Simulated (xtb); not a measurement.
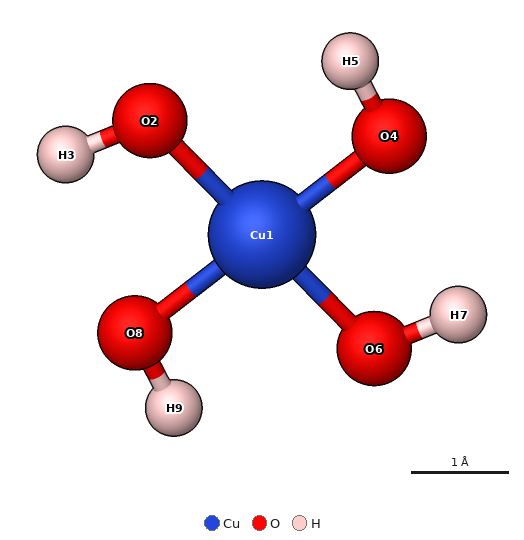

*The starting structure (ball-and-stick view, seen at a tilt; atoms are numbered from 1 in the order of the input). Sticks mark near contacts.*

Bond lengths as drawn: Cu–O 1.76 Å and H–O 0.96 Å.

**CuH4O4 (charge −1): geometry relaxation (part 1 of 4)**

The run: geometry relaxation of CuH4O4, charge −1. Method and program: GFN1-xTB (xtb 6.7.1 later snapshot).

The input holds or restrains some coordinates. The geometry comes from this level: GFN2-xTB.

The input (mol.xyz)
```
9

Cu    -0.00009000    -0.00007000    -0.00005000
O      1.70737000     0.41503000    -0.04055000
H      2.19080000    -0.41633000    -0.05904000
O     -0.41490000     1.70794000     0.01884000
H      0.41571000     2.19141000    -0.00090000
O     -1.70767000    -0.41507000     0.04105000
H     -2.19055000     0.41577000     0.05937000
O      0.41471000    -1.70740000    -0.01904000
H     -0.41539000    -2.19129000     0.00033000
```

File xtb.inp
```
$constrain
   force constant=0.5
   dihedral: 9, 8, 1, 2, 239.9
$end
```

Run as:
```bash
xtb mol.xyz -o vtight --chrg -1 --gfn 1 -I xtb.inp -P 1 > out.txt
```

Log
```
* xtb version 6.7.1
   ID    Z sym.   atoms
    1   29 Cu     1
    2    8 O      2, 4, 6, 8
    3    1 H      3, 5, 7, 9
constraining angle 9 8 1 2 to  239.9000000°, actual value:  179.9310963°

           -------------------------------------------------
          |                Calculation Setup                |
           -------------------------------------------------

          program call               : xtb mol.xyz -o vtight --chrg -1 --gfn 1 -I xtb.inp -P 1
          coordinate file            : mol.xyz
          omp threads                :                     1

           -------------------------------------------------
          |                 G F N 1 - x T B                 |
           -------------------------------------------------

      * Hamiltonian:
        H0-scaling (s, p, d)           1.850000    2.250000    2.000000
        zeta-weighting                 0.000000
      * Dispersion:
        s8                             2.400000
        a1                             0.630000
        a2                             5.000000
        s9                             0.000000
      * Repulsion:
        kExp                           1.500000
        rExp                           1.000000
      * Coulomb:
        alpha                          2.000000
        third order                    atomic
        anisotropic                    false
      * Halogen bond correction:
        rad-scale                      1.300000
        damping                        0.440000

          ...................................................
          :                      SETUP                      :
          :.................................................:
          :  # basis functions                  34          :
          :  # atomic orbitals                  33          :
          :  # shells                           19          :
          :  # electrons                        40          :
          :  # halogen bonds                     0          :
          :  max. iterations                   250          :
          :  Hamiltonian                  GFN1-xTB          :
          :  restarted?                      false          :
          :  GBSA solvation                  false          :
          :  PC potential                    false          :
          :  electronic temp.          300.0000000     K    :
          :  accuracy                    1.0000000          :
          :  -> integral cutoff          0.2500000E+02      :
          :  -> integral neglect         0.1000000E-07      :
          :  -> SCF convergence          0.1000000E-05 Eh   :
          :  -> wf. convergence          0.2000000E-04 e    :
          :  Broyden damping             0.4000000          :
          :  net charge                         -1          :
          :  unpaired electrons                  0          :
          ...................................................

 iter      E             dE          RMSdq      gap      omega  full diag
   1    -25.7388485 -0.257388E+02  0.814E+00    2.88       0.0  T
   2    -25.7622668 -0.234183E-01  0.474E+00    3.10       1.0  T
   3    -25.7623142 -0.473974E-04  0.691E-01    3.16       1.0  T
   4    -25.7628658 -0.551591E-03  0.433E-02    3.12       1.0  T
   5    -25.7628760 -0.101977E-04  0.582E-03    3.13       5.7  T
   6    -25.7628761 -0.936465E-07  0.107E-03    3.13      31.1  T
   7    -25.7628761 -0.426853E-08  0.186E-04    3.13     178.9  T
   8    -25.7628761 -0.137703E-10  0.165E-06    3.13   20251.0  T

   *** convergence criteria satisfied after 8 iterations ***

         #    Occupation            Energy/Eh            Energy/eV
      -------------------------------------------------------------
         1        2.0000           -0.4915989             -13.3771
       ...           ...                  ...                  ...
        14        2.0000           -0.2303964              -6.2694
        15        2.0000           -0.2303574              -6.2683
        16        2.0000           -0.2220431              -6.0421
        17        2.0000           -0.1714395              -4.6651
        18        2.0000           -0.1709942              -4.6530
        19        2.0000           -0.1616435              -4.3985
        20        2.0000           -0.1616225              -4.3980 (HOMO)
        21                         -0.0466496              -1.2694 (LUMO)
        22                          0.1268535               3.4519
        23                          0.1419863               3.8636
        24                          0.1420193               3.8645
        25                          0.1550698               4.2197
       ...                                ...                  ...
        33                          1.2602425              34.2929
      -------------------------------------------------------------
                  HL-Gap            0.1149729 Eh            3.1286 eV
             Fermi-level           -0.1041361 Eh           -2.8337 eV

 SCC (total)                   0 d,  0 h,  0 min,  0.006 sec
 SCC setup                      ...        0 min,  0.000 sec (  1.170%)
 Dispersion                     ...        0 min,  0.000 sec (  0.532%)
 classical contributions        ...        0 min,  0.000 sec (  0.130%)
 integral evaluation            ...        0 min,  0.001 sec ( 24.108%)
 iterations                     ...        0 min,  0.002 sec ( 31.448%)
 molecular gradient             ...        0 min,  0.002 sec ( 40.271%)
 printout                       ...        0 min,  0.000 sec (  2.111%)

         :::::::::::::::::::::::::::::::::::::::::::::::::::::
         ::                     SUMMARY                     ::
         :::::::::::::::::::::::::::::::::::::::::::::::::::::
         :: total energy             -25.426717641647 Eh    ::
         :: gradient norm              0.416302525381 Eh/a0 ::
         :: HOMO-LUMO gap              3.128570873588 eV    ::
         ::.................................................::
         :: SCC energy               -25.762876061306 Eh    ::
         :: -> electrostatic           0.409184943817 Eh    ::
         :: repulsion energy           0.088708464044 Eh    ::
         :: dispersion energy         -0.002315070737 Eh    ::
         :: halogen bond corr.         0.000000000000 Eh    ::
         :: add. restraining           0.249765026352 Eh    ::
         :: total charge              -1.000000000000 e     ::
         :::::::::::::::::::::::::::::::::::::::::::::::::::::

      -----------------------------------------------------------
     |                   =====================                   |
     |                        A N C O P T                        |
     |                   =====================                   |
     |               Approximate Normal Coordinate               |
     |                Rational Function Optimizer                |
      -----------------------------------------------------------

          ...................................................
          :                      SETUP                      :
          :.................................................:
          :   optimization level         verytight          :
          :   max. optcycles                   200          :
          :   ANC micro-cycles                  20          :
          :   degrees of freedom                21          :
          :.................................................:
          :   RF solver                   davidson          :
          :   write xtbopt.log                true          :
          :   linear?                        false          :
          :   energy convergence         0.1000000E-06 Eh   :
          :   grad. convergence          0.2000000E-03 Eh/α :
          :   maximum RF displ.          1.0000000          :
          :   Hlow (freq-cutoff)         0.1000000E-01      :
          :   Hmax (freq-cutoff)         5.0000000          :
          :   S6 in model hess.         20.0000000          :
          ...................................................

generating ANC from exact Hessian ...
Using Lindh-Hessian (1995)
 Shifting diagonal of input Hessian by    9.6398075969108293E-002
 Lowest  eigenvalues of input Hessian
    0.010000    0.000000    0.000000    0.000000    0.000000    0.000000
    0.000000    0.101267    0.114647    0.118649    0.121223    0.125953
    0.134364    0.149773    0.185695    0.203175    0.281741    0.309942
 Highest eigenvalues
    1.314596    1.340326    1.388079    1.443410    1.668860    1.704022

........................................................................
.............................. CYCLE    1 ..............................
........................................................................

 iter      E             dE          RMSdq      gap      omega  full diag
   1    -25.7628761 -0.257629E+02  0.157E-07    3.13       0.0  T
   2    -25.7628761 -0.213163E-13  0.322E-08    3.13  100000.0  T
   3    -25.7628761  0.710543E-14  0.122E-08    3.13  100000.0  T
     SCC iter.                  ...        0 min,  0.001 sec
     gradient                   ...        0 min,  0.002 sec
 * total energy  :   -25.4267176 Eh     change       -0.1776357E-13 Eh
   gradient norm :     0.4163025 Eh/α   predicted     0.0000000E+00 (-100.00%)
   displ. norm   :     0.7541665 α      lambda       -0.2968800E+00
   maximum displ.:     0.3953538 α      in ANC's #12, #1, #11, ...

........................................................................
.............................. CYCLE    2 ..............................
........................................................................

 iter      E             dE          RMSdq      gap      omega  full diag
   1    -25.7517917 -0.257518E+02  0.170E-01    2.97       0.0  T
   2    -25.7519311 -0.139443E-03  0.509E-02    2.96       1.0  T
   3    -25.7519356 -0.445579E-05  0.252E-02    2.96       1.3  T
   4    -25.7519361 -0.516496E-06  0.584E-03    2.96       5.7  T
   5    -25.7519361 -0.102916E-07  0.166E-03    2.96      20.1  T
   6    -25.7519361 -0.464837E-08  0.985E-05    2.96     338.5  T
   7    -25.7519361 -0.253344E-10  0.868E-06    2.96    3840.4  T
     SCC iter.                  ...        0 min,  0.001 sec
     gradient                   ...        0 min,  0.002 sec
 * total energy  :   -25.6427195 Eh     change       -0.2160019E+00 Eh
   gradient norm :     0.1687547 Eh/α   predicted    -0.2328678E+00 (   7.81%)
   displ. norm   :     0.3926141 α      lambda       -0.5786045E-01
   maximum displ.:     0.2198341 α      in ANC's #12, #1, #11, ...

........................................................................
.............................. CYCLE    3 ..............................
........................................................................

 iter      E             dE          RMSdq      gap      omega  full diag
   1    -25.7412633 -0.257413E+02  0.120E-01    2.70       0.0  T
   2    -25.7413360 -0.726927E-04  0.427E-02    2.70       1.0  T
   3    -25.7413386 -0.257663E-05  0.206E-02    2.70       1.6  T
   4    -25.7413389 -0.311187E-06  0.434E-03    2.70       7.7  T
   5    -25.7413389 -0.100830E-07  0.128E-03    2.70      26.0  T
   6    -25.7413389 -0.345878E-08  0.993E-05    2.70     335.6  T
   7    -25.7413389 -0.236646E-10  0.326E-05    2.70    1022.6  T
     SCC iter.                  ...        0 min,  0.001 sec
     gradient                   ...        0 min,  0.002 sec
 * total energy  :   -25.6686374 Eh     change       -0.2591789E-01 Eh
   gradient norm :     0.0997331 Eh/α   predicted    -0.3338969E-01 (  28.83%)
   displ. norm   :     0.5308342 α      lambda       -0.1896669E-01
   maximum displ.:     0.4721904 α      in ANC's #1, #12, #11, ...

........................................................................
.............................. CYCLE    4 ..............................
........................................................................

 iter      E             dE          RMSdq      gap      omega  full diag
   1    -25.7457596 -0.257458E+02  0.331E-01    2.26       0.0  T
   2    -25.7461848 -0.425168E-03  0.994E-02    2.26       1.0  T
   3    -25.7462072 -0.223426E-04  0.598E-02    2.26       1.0  T
   4    -25.7462124 -0.525246E-05  0.128E-02    2.26       2.6  T
   5    -25.7462124 -0.340858E-07  0.364E-03    2.26       9.2  T
   6    -25.7462125 -0.217983E-07  0.466E-04    2.26      71.6  T
   7    -25.7462125 -0.102082E-08  0.117E-04    2.26     285.9  T
   8    -25.7462125 -0.401172E-10  0.223E-05    2.26    1494.2  T
     SCC iter.                  ...        0 min,  0.001 sec
     gradient                   ...        0 min,  0.002 sec
 * total energy  :   -25.6697804 Eh     change       -0.1142958E-02 Eh
   gradient norm :     0.0626030 Eh/α   predicted    -0.1215561E-01 ( 963.52%)
   displ. norm   :     0.3900382 α      lambda       -0.1481368E-01
   maximum displ.:     0.3240987 α      in ANC's #1, #11, #12, ...

........................................................................
.............................. CYCLE    5 ..............................
........................................................................

 iter      E             dE          RMSdq      gap      omega  full diag
   1    -25.7628982 -0.257629E+02  0.138E-01    2.37       0.0  T
   2    -25.7629448 -0.465773E-04  0.546E-02    2.38       1.0  T
   3    -25.7629462 -0.141995E-05  0.241E-02    2.38       1.4  T
   4    -25.7629465 -0.306977E-06  0.410E-03    2.38       8.1  T
   5    -25.7629465 -0.252162E-07  0.153E-03    2.38      21.9  T
   6    -25.7629465 -0.471875E-08  0.411E-05    2.38     811.6  T
   7    -25.7629465 -0.933298E-11  0.124E-05    2.38    2693.1  T
     SCC iter.                  ...        0 min,  0.001 sec
     gradient                   ...        0 min,  0.002 sec
 * total energy  :   -25.6784731 Eh     change       -0.8692784E-02 Eh
   gradient norm :     0.0267462 Eh/α   predicted    -0.8533642E-02 (  -1.83%)
   displ. norm   :     0.2026038 α      lambda       -0.3052509E-02
   maximum displ.:     0.1866487 α      in ANC's #1, #9, #6, ...

........................................................................
.............................. CYCLE    6 ..............................
........................................................................

 iter      E             dE          RMSdq      gap      omega  full diag
   1    -25.7592089 -0.257592E+02  0.785E-02    2.35       0.0  T
   2    -25.7592276 -0.187429E-04  0.272E-02    2.35       1.2  T
   3    -25.7592287 -0.110190E-05  0.136E-02    2.35       2.5  T
   4    -25.7592289 -0.212558E-06  0.290E-03    2.35      11.5  T
   5    -25.7592290 -0.485064E-08  0.767E-04    2.35      43.4  T
   6    -25.7592290 -0.845326E-09  0.667E-05    2.35     499.4  T
   7    -25.7592290 -0.117559E-10  0.130E-05    2.35    2569.6  T
     SCC iter.                  ...        0 min,  0.001 sec
     gradient                   ...        0 min,  0.002 sec
 * total energy  :   -25.6799509 Eh     change       -0.1477804E-02 Eh
   gradient norm :     0.0170927 Eh/α   predicted    -0.1588905E-02 (   7.52%)
   displ. norm   :     0.0642099 α      lambda       -0.5758441E-03
   maximum displ.:     0.0321861 α      in ANC's #9, #10, #6, ...

........................................................................
.............................. CYCLE    7 ..............................
........................................................................

 iter      E             dE          RMSdq      gap      omega  full diag
   1    -25.7602013 -0.257602E+02  0.320E-02    2.30       0.0  T
   2    -25.7602065 -0.521026E-05  0.958E-03    2.30       3.5  T
   3    -25.7602067 -0.171534E-06  0.610E-03    2.30       5.5  T
   4    -25.7602067 -0.305458E-07  0.101E-03    2.30      32.9  T
   5    -25.7602067 -0.289962E-09  0.267E-04    2.30     125.0  T
   6    -25.7602067 -0.194401E-09  0.119E-05    2.30    2789.6  T
   7    -25.7602067 -0.564881E-12  0.562E-06    2.30    5931.8  T
     SCC iter.                  ...        0 min,  0.001 sec
     gradient                   ...        0 min,  0.002 sec
 * total energy  :   -25.6803519 Eh     change       -0.4009437E-03 Eh
   gradient norm :     0.0069943 Eh/α   predicted    -0.2891099E-03 ( -27.89%)
   displ. norm   :     0.0796945 α      lambda       -0.3685192E-03
   maximum displ.:     0.0441261 α      in ANC's #10, #9, #6, ...

........................................................................
.............................. CYCLE    8 ..............................
........................................................................
```

Timing: the xtb run behind this (9 atoms in its input) took 0.15 s (wall time) on one thread of Arm Neoverse V1. The host was shared with other jobs, which can slow a run.
